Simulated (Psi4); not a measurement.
**Single-point calculation of C₂H₃ClNSi (part 1 of 2)**

System: C₂H₃ClNSi, multiplicity 2, SMILES C[Si](Cl)C#N.
Method: CAM-B3LYP/def2-SVP, UKS (Psi4 1.11).

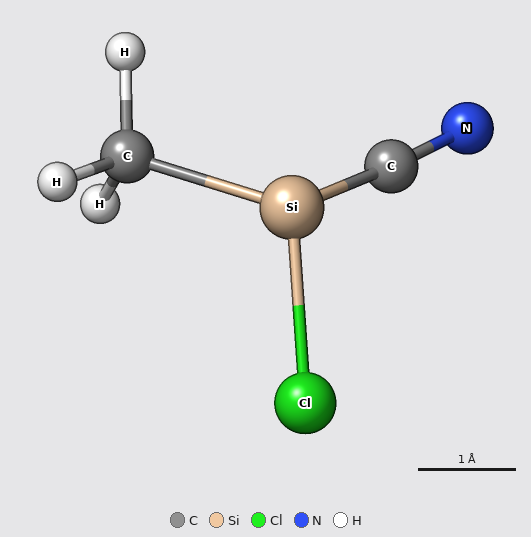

Fig. 1: The structure as given in the input (ball-and-stick view, seen at a tilt). Bond lengths as drawn: Cl–Si 2.05 Å, C–H 1.09 Å, C–N 1.15 Å and C–Si 1.57 to 1.86 Å.

Input (job.py)
```python
import psi4

psi4.set_memory('1600 MB')
psi4.set_num_threads(1)
psi4.set_output_file('output.dat', False)

with open('c2h3clnsi.xyz') as f:
    atoms = ''.join(f.readlines()[2:])
mol = psi4.geometry('0 2\n' + atoms + 'symmetry c1')

psi4.set_options({
    'basis': 'def2-SVP',
    'reference': 'uks',
})

psi4.set_options({'reference': 'uhf', 'stability_analysis': 'follow', 'max_attempts': 5})
psi4.energy("scf")
psi4.set_options({'reference': 'uks', 'stability_analysis': 'none', 'guess': 'read', 'guess_mix': False})

e_tot = psi4.energy("cam-b3lyp")
print('E =', round(e_tot, 9))
for k, v in sorted(psi4.core.scalar_variables().items()):
    print(f'{k:45s} {v:18.10f}')
```

File c2h3clnsi.xyz
```
8
C2H3ClNSi
C     -0.739864    -0.493637     0.512641
Si     0.569836     0.699363    -0.044559
Cl     2.454236    -0.041637     0.242841
C      0.405700     0.989300    -1.574400
N      0.241700     1.298400    -2.674300
H     -0.629564    -1.440337    -0.023159
H     -0.654964    -0.680637     1.584041
H     -1.728664    -0.080837     0.301441
```

Run as:
```bash
python job.py
```

What the program printed
```
Psi4 1.11 release

   => Loading Basis Set <=

    Name: DEF2-SVP
    Role: ORBITAL
    Keyword: BASIS

         ---------------------------------------------------------
                                   SCF
                              UHF Reference
                        1 Threads,   1525 MiB Core
         ---------------------------------------------------------

  ==> Geometry <==

    Molecular point group: c1
    Full point group: C1

    Geometry (in Angstrom), charge = 0, multiplicity = 2:

       Center              X                  Y                   Z               Mass
    ------------   -----------------  -----------------  -----------------  -----------------
         C           -1.683402374962    -0.878552263953     0.907624804367    12.000000000000
         SI          -0.373702374962     0.314447736047     0.350424804367    27.976926534650
         CL           1.510697625038    -0.426552263953     0.637824804367    34.968852682000
         C           -0.537838374962     0.604384736047    -1.179416195633    12.000000000000
         N           -0.701838374962     0.913484736047    -2.279316195633    14.003074004430
         H           -1.573102374962    -1.825252263953     0.371824804367     1.007825032230
         H           -1.598502374962    -1.065552263953     1.979024804367     1.007825032230
         H           -2.672202374962    -0.465752263953     0.696424804367     1.007825032230

  Running in c1 symmetry.

  Rotational constants: A =      0.14494  B =      0.08650  C =      0.05793 [cm^-1]
  Rotational constants: A =   4345.26888  B =   2593.14514  C =   1736.69435 [MHz]
  Nuclear repulsion =  247.885885491871960

  Charge       = 0
  Multiplicity = 2
  Electrons    = 53
  Nalpha       = 27
  Nbeta        = 26

  ==> Algorithm <==

  SCF Algorithm Type is DF.
  DIIS enabled.
  MOM disabled.
  Fractional occupation disabled.
  Guess Type is SAD.
  Energy threshold   = 1.00e-06
  Density threshold  = 1.00e-06
  Integral threshold = 1.00e-12

  ==> Primary Basis <==

  Basis Set: DEF2-SVP
    Blend: DEF2-SVP
    Number of shells: 43
    Number of basis functions: 93
    Number of Cartesian functions: 98
    Spherical Harmonics?: true
    Max angular momentum: 2

   => Loading Basis Set <=

    Name: (DEF2-SVP AUX)
    Role: JKFIT
    Keyword: DF_BASIS_SCF

  ==> Integral Setup <==

  DFHelper Memory: AOs need 0.037 GiB; user supplied 1.118 GiB.
  SCF_SUBTYPE=INCORE selected. In-core MEM_DF algorithm will be used.
  Using in-core AOs.

  ==> MemDFJK: Density-Fitted J/K Matrices <==

    J tasked:                   Yes
    K tasked:                   Yes
    wK tasked:                   No
    Memory [MiB]:              1144
    Algorithm:                 Core
    Schwarz Cutoff:           1E-12
    Mask sparsity (%):       3.4455
    Fitting Condition:        1E-10

   => Auxiliary Basis Set <=

  Basis Set: (DEF2-SVP AUX)
    Blend: DEF2-UNIVERSAL-JKFIT
    Number of shells: 169
    Number of basis functions: 537
    Number of Cartesian functions: 641
    Spherical Harmonics?: true
    Max angular momentum: 4

  Minimum eigenvalue in the overlap matrix is 3.1050576060E-03.
  Reciprocal condition number of the overlap matrix is 5.8213435579E-04.
    Using symmetric orthogonalization.

  ==> Pre-Iterations <==

  SCF Guess: Superposition of Atomic Densities via on-the-fly atomic UHF (no occupation information).

   -------------------------
    Irrep   Nso     Nmo
   -------------------------
     A         93      93
   -------------------------
    Total      93      93
   -------------------------

  ==> Iterations <==

                           Total Energy        Delta E     RMS |[F,P]|

   @DF-UHF iter SAD:  -879.32312292145070   -8.79323e+02   0.00000e+00
   @DF-UHF iter   1:  -879.84334563725258   -5.20223e-01   4.52278e-03 ADIIS/DIIS
   @DF-UHF iter   2:  -879.94791926160656   -1.04574e-01   3.00552e-03 ADIIS/DIIS
   @DF-UHF iter   3:  -879.98754245193732   -3.96232e-02   8.89663e-04 ADIIS/DIIS
   @DF-UHF iter   4:  -879.99457324489799   -7.03079e-03   4.47800e-04 ADIIS/DIIS
   @DF-UHF iter   5:  -879.99752454950499   -2.95130e-03   1.67989e-04 ADIIS/DIIS
   @DF-UHF iter   6:  -879.99830357351721   -7.79024e-04   9.18520e-05 DIIS
   @DF-UHF iter   7:  -879.99854599338300   -2.42420e-04   6.84650e-05 DIIS
   @DF-UHF iter   8:  -879.99870904670718   -1.63053e-04   5.91682e-05 DIIS
   @DF-UHF iter   9:  -879.99890620369956   -1.97157e-04   5.19314e-05 DIIS
   @DF-UHF iter  10:  -879.99917336361750   -2.67160e-04   4.09115e-05 DIIS
   @DF-UHF iter  11:  -879.99940092545103   -2.27562e-04   2.51256e-05 DIIS
   @DF-UHF iter  12:  -879.99945627096190   -5.53455e-05   1.65652e-05 DIIS
   @DF-UHF iter  13:  -879.99947677486750   -2.05039e-05   1.06652e-05 DIIS
   @DF-UHF iter  14:  -879.99948611795730   -9.34309e-06   5.17207e-06 DIIS
   @DF-UHF iter  15:  -879.99948741755634   -1.29960e-06   2.66751e-06 DIIS
   @DF-UHF iter  16:  -879.99948773199321   -3.14437e-07   1.18839e-06 DIIS
   @DF-UHF iter  17:  -879.99948776658880   -3.45956e-08   4.26560e-07 DIIS
  Energy and wave function converged.

    Wavefunction stable under totally symmetric rotations.
    Lowest totally symmetric eigenvalue: 0.048401
    Lowest UHF->UHF stability eigenvalues:
       A 0.048401

    Stability analysis over.

  ==> Post-Iterations <==

   @Spin Contamination Metric:   1.386581330E-01
   @S^2 Expected:                7.500000000E-01
   @S^2 Observed:                8.886581330E-01
   @S   Expected:                5.000000000E-01
   @S   Observed:                5.000000000E-01

    Orbital Energies [Eh]
    ---------------------

    Alpha Occupied:

       1A   -104.796758     2A    -68.805116     3A    -15.627060
       4A    -11.252820     5A    -11.245239     6A    -10.561423
       7A     -8.036297     8A     -8.033821     9A     -8.033064
      10A     -6.187225    11A     -4.302227    12A     -4.295939
      13A     -4.292353    14A     -1.258054    15A     -1.112186
      16A     -0.975285    17A     -0.841615    18A     -0.626237
      19A     -0.602613    20A     -0.598744    21A     -0.567921
      22A     -0.554272    23A     -0.552272    24A     -0.503374
      25A     -0.488984    26A     -0.466603    27A     -0.348937

    Alpha Virtual:

      28A      0.090563    29A      0.104299    30A      0.178039
      31A      0.207330    32A      0.223656    33A      0.235923
      34A      0.269493    35A      0.293740    36A      0.329417
      37A      0.409253    38A      0.514905    39A      0.534766
      40A      0.587449    41A      0.594711    42A      0.668554
      43A      0.684496    44A      0.717863    45A      0.736095
      46A      0.751788    47A      0.778413    48A      0.796655
      49A      0.829133    50A      0.844539    51A      0.863469
      52A      0.884169    53A      0.900958    54A      0.911314
      55A      0.935701    56A      1.003820    57A      1.037702
      58A      1.069448    59A      1.079371    60A      1.088651
      61A      1.097689    62A      1.124716    63A      1.193413
      64A      1.237174    65A      1.252626    66A      1.276762
      67A      1.296469    68A      1.506955    69A      1.512192
      70A      1.598408    71A      1.663738    72A      1.776003
      73A      1.898162    74A      1.901276    75A      2.004791
      76A      2.020295    77A      2.058050    78A      2.066963
      79A      2.122889    80A      2.252546    81A      2.278272
      82A      2.513657    83A      2.545607    84A      2.557182
      85A      2.735081    86A      2.743066    87A      3.024684
      88A      3.109023    89A      3.230716    90A      3.238068
      91A      3.248710    92A      3.264704    93A      3.754861

    Beta Occupied:

       1A   -104.796029     2A    -68.798745     3A    -15.606262
       4A    -11.265397     5A    -11.244669     6A    -10.560631
       7A     -8.035315     8A     -8.032787     9A     -8.031482
      10A     -6.177629    11A     -4.291873    12A     -4.288273
      13A     -4.279423    14A     -1.223296    15A     -1.105131
      16A     -0.969358    17A     -0.837401    18A     -0.608207
      19A     -0.588622    20A     -0.585455    21A     -0.557725
      22A     -0.549957    23A     -0.513607    24A     -0.478365
      25A     -0.468680    26A     -0.463141

    Beta Virtual:

      27A      0.031685    28A      0.118733    29A      0.147160
      30A      0.196091    31A      0.221035    32A      0.238274
      33A      0.238948    34A      0.288304    35A      0.311769
      36A      0.340882    37A      0.423524    38A      0.527690
      39A      0.569843    40A      0.592401    41A      0.607221
      42A      0.680009    43A      0.698350    44A      0.717355
      45A      0.741774    46A      0.773862    47A      0.790393
      48A      0.798269    49A      0.830732    50A      0.854396
      51A      0.864986    52A      0.889673    53A      0.904011
      54A      0.914226    55A      0.945169    56A      1.012481
      57A      1.047435    58A      1.075723    59A      1.088414
      60A      1.101189    61A      1.130424    62A      1.145710
      63A      1.199104    64A      1.242314    65A      1.260386
      66A      1.283637    67A      1.300955    68A      1.509497
      69A      1.516080    70A      1.605570    71A      1.669289
      72A      1.776886    73A      1.871782    74A      1.875744
      75A      2.006204    76A      2.022021    77A      2.060019
      78A      2.074861    79A      2.125149    80A      2.254977
      81A      2.280762    82A      2.522095    83A      2.595399
      84A      2.600169    85A      2.736145    86A      2.744268
      87A      3.025776    88A      3.116330    89A      3.243425
      90A      3.249411    91A      3.252254    92A      3.268126
      93A      3.764332

    Final Occupation by Irrep:
              A
    DOCC [    26 ]
    SOCC [     1 ]
    NA   [    27 ]
    NB   [    26 ]

  @DF-UHF Final Energy:  -879.99948776658880

   => Energetics <=

    Nuclear Repulsion Energy =            247.8858854918719601
    One-Electron Energy =               -1706.4468939872526789
    Two-Electron Energy =                 578.5615207287919475
    Total Energy =                       -879.9994877665887998

  UHF NO Occupations:
  HONO-2 :   25  A 1.9779582
  HONO-1 :   26  A 1.9537154
  HONO-0 :   27  A 1.0000000
  LUNO+0 :   28  A 0.0462846
  LUNO+1 :   29  A 0.0220418
  LUNO+2 :   30  A 0.0009192
  LUNO+3 :   31  A 0.0006515

Computation Completed

Properties will be evaluated at   0.000000,   0.000000,   0.000000 [a0]

Properties computed using the SCF density matrix

 Multipole Moments:

 ------------------------------------------------------------------------------------
     Multipole            Electronic (a.u.)      Nuclear  (a.u.)        Total (a.u.)
 ------------------------------------------------------------------------------------

 L = 1.  Multiply by 2.5417464519 to convert [e a0] to [Debye]
 Dipole X            :          6.2643813           -6.8674421           -0.6030608
 Dipole Y            :          2.5356574           -2.7519873           -0.2163299
 Dipole Z            :         -1.3934314            2.2871008            0.8936694
 Magnitude           :                                                    1.0996026

 ------------------------------------------------------------------------------------

	total time  =          7 seconds =       0.12 minutes

   => Loading Basis Set <=

    Name: DEF2-SVP
    Role: ORBITAL
    Keyword: BASIS

         ---------------------------------------------------------
                                   SCF
                              UKS Reference
                        1 Threads,   1525 MiB Core
         ---------------------------------------------------------

  ==> Geometry <==

    Molecular point group: c1
    Full point group: C1

    Geometry (in Angstrom), charge = 0, multiplicity = 2:
```

The Psi4 run behind this (8 atoms in its input) took 24 s (wall time) on one thread of AMD EPYC 7R43 (Zen 3). The host was shared with other jobs, which can slow a run.
